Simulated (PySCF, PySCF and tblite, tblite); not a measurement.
# C₅H₁₃O₂S+: conformers and averaged spectra, part 3 of 4

PySCF and tblite. Atoms count from 0.

## (6) Shieldings, conformer 3: PBE0/pcSseg-1

Job settings and geometry (Å):

```
{"job": {"xc": "PBE0", "basis": "pcSseg-1", "kind": "nmr", "pop": false}, "charge": 1, "multiplicity": 1}
C      2.091954    -0.951759     0.809947
O      1.899688     0.212088     0.002267
C      1.248701     0.044119    -1.172388
S     -0.463566     0.883093    -1.112382
C      0.080291     2.511877    -0.554682
C     -1.082842     0.201265     0.566768
O     -1.140229    -1.145679     0.545252
C     -2.301141    -1.715235    -0.050453
H      2.809458    -1.622188     0.333471
H      1.155030    -1.481992     0.989177
H      2.505500    -0.593541     1.749716
H      1.049006    -0.994390    -1.447468
H      1.743547     0.579357    -1.986722
H     -0.757547     3.019373    -0.086772
H      0.905614     2.391316     0.143160
H      0.400296     3.074412    -1.427126
H     -2.047169     0.699814     0.713100
H     -0.341367     0.529329     1.297320
H     -2.210571    -2.790660     0.078974
H     -3.205636    -1.361195     0.448113
H     -2.347937    -1.472462    -1.115669
```

The program printed:

```text
coarse grid: 17288 points
cycle   1  E = -745.9305420618  dE =  1.118e+00  |g| = 7.155e-01  |ddm| = 3.813e+00
cycle   2  E = -745.7401261776  dE =  1.904e-01  |g| = 1.218e+00  |ddm| = 1.527e+00
cycle   3  E = -746.0251165097  dE = -2.850e-01  |g| = 1.046e-01  |ddm| = 1.106e+00
cycle   4  E = -746.0269135895  dE = -1.797e-03  |g| = 4.742e-02  |ddm| = 1.208e-01
cycle   5  E = -746.0274469270  dE = -5.333e-04  |g| = 1.077e-02  |ddm| = 4.833e-02
cycle   6  E = -746.0274753107  dE = -2.838e-05  |g| = 1.226e-03  |ddm| = 9.095e-03
cycle   7  E = -746.0274756476  dE = -3.369e-07  |g| = 4.905e-04  |ddm| = 1.756e-03
final grid: 160040 points
cycle   8  E = -746.0991816280  dE = -4.320e-05  |g| = 1.471e-02  |ddm| = 3.141e-02
cycle   9  E = -746.0991511936  dE =  3.043e-05  |g| = 1.976e-02  |ddm| = 1.988e-02
cycle  10  E = -746.0992236311  dE = -7.244e-05  |g| = 1.902e-03  |ddm| = 1.201e-02
cycle  11  E = -746.0992243708  dE = -7.397e-07  |g| = 2.527e-04  |ddm| = 1.703e-03
cycle  12  E = -746.0992243846  dE = -1.383e-08  |g| = 1.179e-04  |ddm| = 4.077e-04
cycle  13  E = -746.0992243880  dE = -3.391e-09  |g| = 2.293e-05  |ddm| = 1.264e-04
cycle  14  E = -746.0992243881  dE = -1.191e-10  |g| = 5.420e-06  |ddm| = 1.929e-05
converged SCF energy = -746.0992243881

GIAO shielding tensors (ppm)
atom      isotropic    diamagn.    paramagn.     s11        s22        s33       span
  0 C      121.670     247.705    -126.035     85.122     92.400    187.489    102.368
  1 O      313.725     397.241     -83.516    288.821    319.945    332.409     43.588
  2 C       99.336     251.062    -151.726     59.569    103.023    135.417     75.847
  3 S      402.495    1059.990    -657.495    274.955    412.227    520.303    245.348
  4 C      168.807     254.091     -85.284    153.130    160.337    192.955     39.825
  5 C       94.184     252.479    -158.295     41.889     98.528    142.134    100.245
  6 O      276.199     399.358    -123.158    226.198    276.234    326.166     99.968
  7 C      122.757     245.920    -123.163     85.224     98.451    184.594     99.370
  8 H       27.579      28.090      -0.510     23.495     24.863     34.381     10.886
  9 H       27.627      32.006      -4.378     22.023     28.983     31.877      9.854
 10 H       27.411      28.806      -1.395     23.755     24.431     34.049     10.294
 11 H       26.617      31.819      -5.202     22.229     26.646     30.976      8.747
 12 H       26.273      30.131      -3.859     20.468     25.889     32.461     11.993
 13 H       29.494      29.496      -0.002     23.886     26.725     37.872     13.986
 14 H       28.653      31.084      -2.432     22.617     29.296     34.046     11.429
 15 H       29.033      28.428       0.605     23.749     25.148     38.202     14.453
 16 H       26.528      31.985      -5.457     21.706     27.068     30.812      9.106
 17 H       26.357      33.108      -6.750     22.993     27.401     28.678      5.685
 18 H       27.187      27.837      -0.650     23.163     24.701     33.698     10.535
 19 H       27.838      27.630       0.208     24.299     25.027     34.188      9.889
 20 H       27.991      30.095      -2.104     23.782     26.329     33.862     10.080
```

It took 32 s on 1 thread of Arm Neoverse V1, shared host; peak memory 0.98 GiB.

Key values: HOMO -12.33 eV, LUMO -4.69 eV.

## (7) Shieldings, conformer 4: PBE0/pcSseg-1

Job settings and geometry (Å):

```
{"job": {"xc": "PBE0", "basis": "pcSseg-1", "kind": "nmr", "pop": false}, "charge": 1, "multiplicity": 1}
C     -3.400620    -0.053459    -0.055740
O     -2.233343     0.442933     0.588926
C     -1.161416     0.643432    -0.191756
S     -0.228445    -1.026138    -0.470838
C      0.020742    -1.436878     1.269158
C      1.423643    -0.353874    -0.910370
O      1.756499     0.590548     0.044385
C      3.039823     1.172084    -0.156827
H     -3.233807    -1.066793    -0.432708
H     -3.698899     0.598752    -0.879033
H     -4.181839    -0.066827     0.699975
H     -0.433790     1.270580     0.324879
H     -1.378804     0.997607    -1.204986
H      0.760270    -0.761271     1.689377
H     -0.935276    -1.310764     1.772716
H      0.345538    -2.470438     1.339811
H      1.335169     0.067219    -1.921672
H      2.117552    -1.206295    -0.929284
H      3.083829     1.691948    -1.116553
H      3.171074     1.882888     0.654588
H      3.823182     0.411691    -0.114520
```

The program printed:

```text
coarse grid: 17288 points
cycle   1  E = -745.9256451994  dE =  1.141e+00  |g| = 7.293e-01  |ddm| = 3.813e+00
cycle   2  E = -745.7506145244  dE =  1.750e-01  |g| = 1.198e+00  |ddm| = 1.464e+00
cycle   3  E = -746.0249651575  dE = -2.744e-01  |g| = 1.078e-01  |ddm| = 1.027e+00
cycle   4  E = -746.0265730136  dE = -1.608e-03  |g| = 5.681e-02  |ddm| = 1.110e-01
cycle   5  E = -746.0271425031  dE = -5.695e-04  |g| = 1.311e-02  |ddm| = 4.746e-02
cycle   6  E = -746.0271709522  dE = -2.845e-05  |g| = 3.756e-03  |ddm| = 1.132e-02
cycle   7  E = -746.0271739381  dE = -2.986e-06  |g| = 6.490e-04  |ddm| = 3.590e-03
final grid: 160040 points
cycle   8  E = -746.0985399217  dE = -3.400e-05  |g| = 1.468e-02  |ddm| = 2.913e-02
cycle   9  E = -746.0985091629  dE =  3.076e-05  |g| = 1.975e-02  |ddm| = 1.977e-02
cycle  10  E = -746.0985817840  dE = -7.262e-05  |g| = 1.851e-03  |ddm| = 1.194e-02
cycle  11  E = -746.0985824898  dE = -7.057e-07  |g| = 1.962e-04  |ddm| = 1.538e-03
cycle  12  E = -746.0985824973  dE = -7.555e-09  |g| = 1.097e-04  |ddm| = 3.130e-04
cycle  13  E = -746.0985825000  dE = -2.662e-09  |g| = 2.391e-05  |ddm| = 1.089e-04
cycle  14  E = -746.0985825001  dE = -1.016e-10  |g| = 9.694e-06  |ddm| = 2.432e-05
converged SCF energy = -746.0985825001

GIAO shielding tensors (ppm)
atom      isotropic    diamagn.    paramagn.     s11        s22        s33       span
  0 C      123.161     246.107    -122.947     85.019     99.674    184.788     99.769
  1 O      287.415     396.161    -108.746    245.044    281.566    335.635     90.590
  2 C       91.530     253.730    -162.200     44.982    104.317    125.290     80.308
  3 S      425.710    1060.089    -634.380    321.225    422.391    533.513    212.288
  4 C      169.995     255.546     -85.551    153.327    161.628    195.029     41.702
  5 C      110.267     250.711    -140.444     78.975    102.735    149.090     70.115
  6 O      315.214     403.961     -88.747    278.120    307.577    359.945     81.826
  7 C      124.249     241.746    -117.497     90.578     95.566    186.602     96.024
  8 H       28.193      29.890      -1.696     23.926     26.635     34.019     10.093
  9 H       27.941      27.535       0.406     24.555     25.158     34.111      9.555
 10 H       27.251      26.736       0.515     23.243     24.549     33.962     10.719
 11 H       25.594      32.592      -6.998     18.299     27.708     30.773     12.474
 12 H       26.530      33.135      -6.606     21.861     27.148     30.580      8.719
 13 H       28.428      32.144      -3.716     21.979     28.747     34.558     12.579
 14 H       28.920      31.394      -2.474     22.671     28.296     35.794     13.123
 15 H       29.063      29.654      -0.591     23.830     25.322     38.037     14.207
 16 H       27.057      31.560      -4.503     22.361     26.480     32.328      9.967
 17 H       26.944      30.844      -3.900     21.861     26.311     32.661     10.801
 18 H       27.959      27.243       0.716     23.727     25.266     34.884     11.157
 19 H       27.171      27.629      -0.459     22.979     24.534     33.999     11.020
 20 H       27.971      26.674       1.297     23.827     25.231     34.855     11.028
```

It took 31 s on 1 thread of Arm Neoverse V1, shared host; peak memory 0.98 GiB.

This run: HOMO -12.30 eV, LUMO -4.81 eV.

## (8) Averages: properties at PBE0/pcSseg-1

Job settings and geometry (Å):

```
{"job": {"study": "conf", "smiles": "COC[S+](C)COC", "search": {"seed": 6480, "n_embed": 200, "ff_keep": 26, "window": 4.0, "nmax": 6, "temps": [200, 220, 298.15, 500, 800], "t_ref": 298.15, "order": 0.002, "w0": 100.0}, "level": {"nmr": {"xc": "PBE0", "basis": "pcSseg-1"}}, "kind": "conf"}, "charge": 1, "multiplicity": 1}
C      2.091954    -0.951759     0.809947
O      1.899688     0.212088     0.002267
C      1.248701     0.044119    -1.172388
S     -0.463566     0.883093    -1.112382
C      0.080291     2.511877    -0.554682
C     -1.082842     0.201265     0.566768
O     -1.140229    -1.145679     0.545252
C     -2.301141    -1.715235    -0.050453
H      2.809458    -1.622188     0.333471
H      1.155030    -1.481992     0.989177
H      2.505500    -0.593541     1.749716
H      1.049006    -0.994390    -1.447468
H      1.743547     0.579357    -1.986722
H     -0.757547     3.019373    -0.086772
H      0.905614     2.391316     0.143160
H      0.400296     3.074412    -1.427126
H     -2.047169     0.699814     0.713100
H     -0.341367     0.529329     1.297320
H     -2.210571    -2.790660     0.078974
H     -3.205636    -1.361195     0.448113
H     -2.347937    -1.472462    -1.115669
```

The program printed:

```text
conformer  sym    E(xTB)   E(DFT)   G(298.15 K)  weight  dipole/D
    1     C1      0.680    2.009    1.137   0.0838    1.920
    2     C1      0.599    2.816    2.171   0.0146    1.675
    3     C1      0.000    0.000    0.000   0.5709    1.822
    4     C1      1.373    0.884    0.323   0.3307    2.059

mean shielding (ppm) by class
class atoms           200 K      220 K   298.15 K      500 K      800 K
  0 C  0,7           122.63    122.678    122.821    123.006    123.107
  1 O  1,6          296.314    296.343    296.125    294.916    293.676
  2 C  2,5           97.557     97.545     97.276     96.287     95.427
  3 S  3            410.085    411.277    415.546    423.015    428.087
  4 C  4            169.053    169.061    169.063    169.106    169.281
  5 H  8,9,10        27.647     27.653      27.67     27.696     27.713
  6 H  11,16         26.499      26.49     26.462     26.433     26.433
  7 H  12,17         26.424     26.434     26.456     26.465     26.458
  8 H  13,14,15      28.994     28.988     28.975     28.968     28.971
```

Run time: 2.7 min. Hardware: 1 thread of Arm Neoverse V1, shared host. This counts the runs that the step sums up.

The search (ETKDG and KDG, MMFF94s, GFN2-xTB) embedded 200 structures, kept 15 distinct ones after the force field and 4 after xTB; 4 were carried on (window 4.0 kcal/mol at the search's own energies). Energies: PBE0/pcSseg-1 with D3(BJ).

The conformers at 298 K:

```tsv
no.	group	mirror pair	ΔE xTB	ΔE DFT	ΔG	weight (%)	C0–O1–C2–S3 (°)	O1–C2–S3–C4 (°)	C2–S3–C5–O6 (°)	S3–C5–O6–C7 (°)	A, B, C (GHz)
1	C1	yes	0.68	2.01	1.14	8.4	-83	-56	-54	-83	2.52, 0.98, 0.81
2	C1	yes	0.60	2.82	2.17	1.5	-82	-35	152	82	4.42, 0.78, 0.74
3	C1	yes	0.00	0.00	0.00	57.1	111	52	-60	-82	1.87, 1.40, 0.97
4	C1	yes	1.37	0.88	0.32	33.1	-82	-56	49	178	3.15, 0.89, 0.82
```

Energies in kcal/mol. ΔG holds xTB vibrations and rotation, symmetry numbers and mirror pairs.

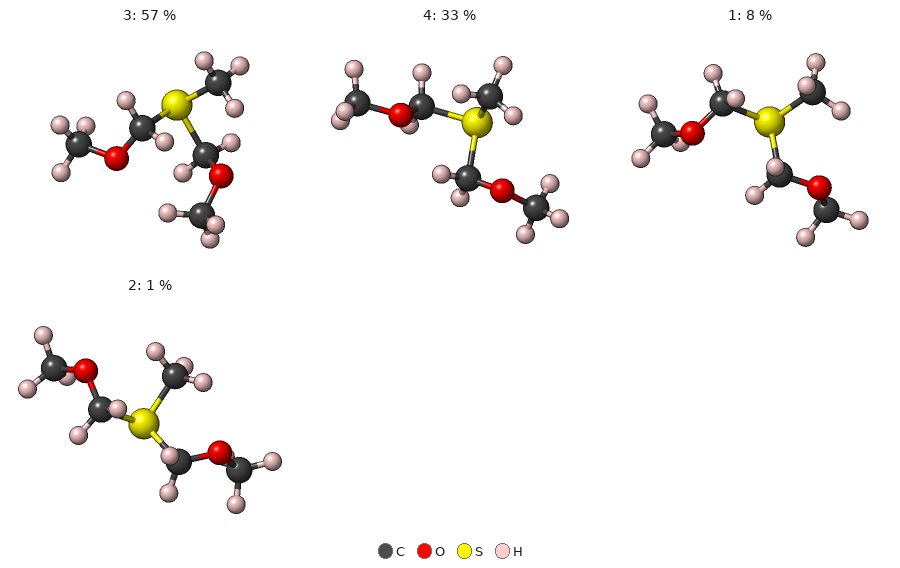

The conformers with their weights.

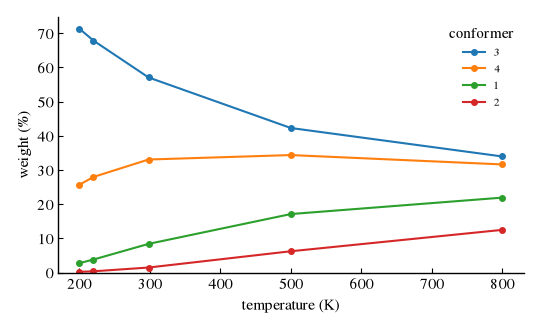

Weights against temperature.

How the weights hang on the way they are made:

```tsv
scheme	3	4	1	2
DFT free energy	57	33	8	1
DFT energy, symmetry counted	79	18	3	1
DFT energy alone	79	18	3	1
xTB energy, symmetry counted	56	6	18	20
xTB free energy	27	7	37	29
lowest conformer only	100	0	0	0
equal weights	25	25	25	25
conformers found from three starts alone	100	0	0	0
```

Shifts against references run at the same level ($^{17}$O H2O 336.1, $^{1}$H TMS 31.72, $^{13}$C TMS 186.9, $^{33}$S CS2 504 ppm of shielding), by class of atoms, at 298 K:

```tsv
atoms	environment	no. 3	no. 4	no. 1	average
C2, C5	sp3 CH2 bonded to O and S	90.2	86.0	99.5	89.6
C0, C7	methyl carbon bonded to O	64.7	63.2	63.6	64.1
C4	methyl carbon bonded to S	18.1	16.9	20.7	17.9
H12, H17	hydrogen on an sp3 CH2 bonded to O and S	5.40	4.98	5.39	5.26
H11, H16	hydrogen on an sp3 CH2 bonded to O and S	5.14	5.39	5.52	5.25
H8, H9, H10 and 3 more	hydrogen on a methyl carbon bonded to O	4.11	3.97	3.94	4.05
H13, H14, H15	hydrogen on a methyl carbon bonded to S	2.66	2.91	2.65	2.74
O1, O6	ether oxygen	41.1	34.8	50.6	40.0
S3	sulfur bonded to 3 C	101	78	46	88
```

Effective distances for nuclear Overhauser effects, ⟨r⁻⁶⟩^(−1/6) over all pairs of two classes (Å): H11···H12 2.02; H12···H13 3.06; H8···H11 3.11; H8···H12 3.25; H11···H13 3.35; H8···H13 4.53.

## (9) Shieldings, conformer 1: mPW1PW91/pcSseg-1 in dichloromethane

Job settings and geometry (Å):

```
{"job": {"xc": "mPW1PW91", "basis": "pcSseg-1", "solvent": "dichloromethane", "grid": 3, "kind": "nmr", "pop": false}, "charge": 1, "multiplicity": 1}
C     -2.883912     1.130016    -0.114713
O     -2.285677    -0.053554     0.400755
C     -0.980356     0.023727     0.707510
S      0.085766    -0.226167    -0.874705
C     -0.586338    -1.826259    -1.375069
C      1.708991    -0.751355     0.015967
O      2.062241     0.169085     0.928944
C      2.779290     1.298803     0.442323
H     -2.750734     1.965918     0.575050
H     -3.943121     0.911127    -0.223067
H     -2.458880     1.386741    -1.089486
H     -0.706443    -0.799274     1.368541
H     -0.645135     0.987606     1.104011
H     -0.231141    -2.052113    -2.375790
H     -0.286556    -2.602787    -0.678185
H     -1.670287    -1.729034    -1.381875
H      2.424704    -0.894908    -0.801054
H      1.472559    -1.691235     0.517002
H      2.156911     1.891438    -0.233955
H      3.039500     1.889819     1.316599
H      3.689700     0.989349    -0.074925
```

The program printed:

```text
coarse grid: 17288 points
cycle   1  E = -746.4845416426  dE =  1.035e+00  |g| = 7.160e-01  |ddm| = 3.808e+00
cycle   2  E = -746.3358548574  dE =  1.487e-01  |g| = 1.139e+00  |ddm| = 1.323e+00
cycle   3  E = -746.5778571797  dE = -2.420e-01  |g| = 8.606e-02  |ddm| = 9.132e-01
cycle   4  E = -746.5790252993  dE = -1.168e-03  |g| = 3.144e-02  |ddm| = 7.146e-02
cycle   5  E = -746.5792431934  dE = -2.179e-04  |g| = 9.963e-03  |ddm| = 3.055e-02
cycle   6  E = -746.5792673787  dE = -2.419e-05  |g| = 8.713e-04  |ddm| = 7.893e-03
cycle   7  E = -746.5792675556  dE = -1.769e-07  |g| = 4.744e-04  |ddm| = 1.529e-03
final grid: 245144 points
cycle   8  E = -746.6519987943  dE = -4.812e-05  |g| = 1.096e-02  |ddm| = 2.677e-02
cycle   9  E = -746.6519830363  dE =  1.576e-05  |g| = 1.453e-02  |ddm| = 1.429e-02
cycle  10  E = -746.6520220893  dE = -3.905e-05  |g| = 1.403e-03  |ddm| = 8.539e-03
cycle  11  E = -746.6520224838  dE = -3.945e-07  |g| = 1.703e-04  |ddm| = 1.163e-03
cycle  12  E = -746.6520224895  dE = -5.706e-09  |g| = 9.289e-05  |ddm| = 2.799e-04
cycle  13  E = -746.6520224915  dE = -2.053e-09  |g| = 1.492e-05  |ddm| = 1.044e-04
cycle  14  E = -746.6520224916  dE = -4.729e-11  |g| = 4.334e-06  |ddm| = 1.428e-05
converged SCF energy = -746.6520224916

GIAO shielding tensors (ppm)
atom      isotropic    diamagn.    paramagn.     s11        s22        s33       span
  0 C      123.623     246.433    -122.810     85.802    100.898    184.169     98.367
  1 O      299.032     394.966     -95.934    275.500    287.052    334.544     59.044
  2 C       90.351     254.249    -163.898     48.456     99.111    123.487     75.031
  3 S      445.804    1061.709    -615.905    291.074    512.419    533.917    242.843
  4 C      164.964     253.914     -88.950    146.504    155.999    192.388     45.883
  5 C       84.651     251.338    -166.687     36.749     91.950    125.252     88.503
  6 O      283.719     398.654    -114.935    239.312    276.354    335.491     96.178
  7 C      122.686     246.150    -123.465     85.456     99.164    183.437     97.981
  8 H       28.044      28.732      -0.688     24.872     25.243     34.017      9.145
  9 H       27.628      27.261       0.367     23.584     25.042     34.259     10.675
 10 H       28.030      30.733      -2.702     23.833     26.686     33.572      9.739
 11 H       26.213      32.836      -6.624     20.814     27.795     30.028      9.214
 12 H       26.256      33.830      -7.574     20.696     28.325     29.746      9.049
 13 H       28.976      29.161      -0.184     23.499     25.712     37.718     14.220
 14 H       29.456      30.877      -1.422     24.579     27.254     36.534     11.955
 15 H       28.731      30.746      -2.015     22.850     27.951     35.392     12.542
 16 H       25.978      31.196      -5.218     21.054     26.498     30.382      9.328
 17 H       26.134      31.467      -5.333     21.074     28.191     29.136      8.062
 18 H       27.937      31.295      -3.358     23.729     27.018     33.063      9.334
 19 H       27.624      28.094      -0.470     23.851     25.073     33.948     10.096
 20 H       27.998      27.491       0.507     24.623     25.402     33.969      9.347
```

It took 41 s on 1 thread of Arm Neoverse V1, shared host; peak memory 1.1 GiB.

This run: HOMO -8.88 eV, LUMO -1.12 eV.

## (10) Single-point energy, conformer 1: CAM-B3LYP/pcseg-1 in dichloromethane

The job, as its differences from that of step 9:

```diff
@@ -1,2 +1,2 @@
-{"job": {"xc": "mPW1PW91", "basis": "pcSseg-1", "solvent": "dichloromethane", "grid": 3, "kind": "nmr", "pop": false}, "charge": 1, "multiplicity": 1}
+{"job": {"xc": "CAM-B3LYP", "basis": "pcseg-1", "solvent": "dichloromethane", "kind": "sp"}, "charge": 1, "multiplicity": 1}
 C     -2.883912     1.130016    -0.114713
```

The program printed:

```text
coarse grid: 17288 points
cycle   1  E = -746.3388969479  dE =  1.234e+00  |g| = 7.089e-01  |ddm| = 4.208e+00
cycle   2  E = -746.2984877794  dE =  4.041e-02  |g| = 8.864e-01  |ddm| = 1.156e+00
cycle   3  E = -746.4427438166  dE = -1.443e-01  |g| = 7.471e-02  |ddm| = 6.637e-01
cycle   4  E = -746.4436939422  dE = -9.501e-04  |g| = 2.689e-02  |ddm| = 7.610e-02
cycle   5  E = -746.4438709909  dE = -1.770e-04  |g| = 6.587e-03  |ddm| = 3.110e-02
cycle   6  E = -746.4438818085  dE = -1.082e-05  |g| = 1.657e-03  |ddm| = 7.797e-03
cycle   7  E = -746.4438826824  dE = -8.739e-07  |g| = 3.854e-04  |ddm| = 2.697e-03
final grid: 160040 points
cycle   8  E = -746.5293808465  dE = -3.826e-05  |g| = 4.869e-03  |ddm| = 1.705e-02
cycle   9  E = -746.5293817538  dE = -9.072e-07  |g| = 4.756e-03  |ddm| = 6.792e-03
cycle  10  E = -746.5293863681  dE = -4.614e-06  |g| = 6.795e-04  |ddm| = 3.217e-03
cycle  11  E = -746.5293864502  dE = -8.216e-08  |g| = 1.727e-04  |ddm| = 5.956e-04
cycle  12  E = -746.5293864575  dE = -7.209e-09  |g| = 4.208e-05  |ddm| = 2.449e-04
cycle  13  E = -746.5293864580  dE = -5.248e-10  |g| = 9.167e-06  |ddm| = 7.789e-05
converged SCF energy = -746.5293864580
```

Wall time 16 s (1 thread of Arm Neoverse V1, shared host); peak memory 0.88 GiB.

In short: HOMO -10.16 eV, LUMO 0.04 eV.

[end of part 3 of 4]
